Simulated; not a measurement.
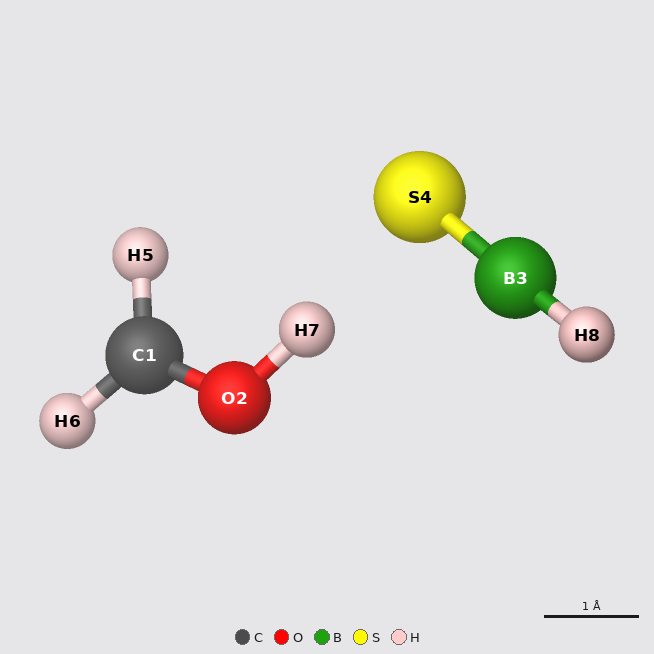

Numbered structure. The species has charge +1 and is a spin singlet. The computed structure is the end point of a PBE-D4/def2-SVP optimisation. No frequency run is at hand to confirm it as a minimum.

Give the bond lengths.

```csv
bond,length (Å)
C1–O2,1.244
C1–H5,1.115
C1–H6,1.111
O2–H7,1.087
B3–S4,1.642
B3–H8,1.197
```

Cost: the calculation behind this (8 atoms in its input) took 1.9 min (wall time) on 2 threads of Arm Neoverse V1. The host was shared with other jobs. The program was a development build.
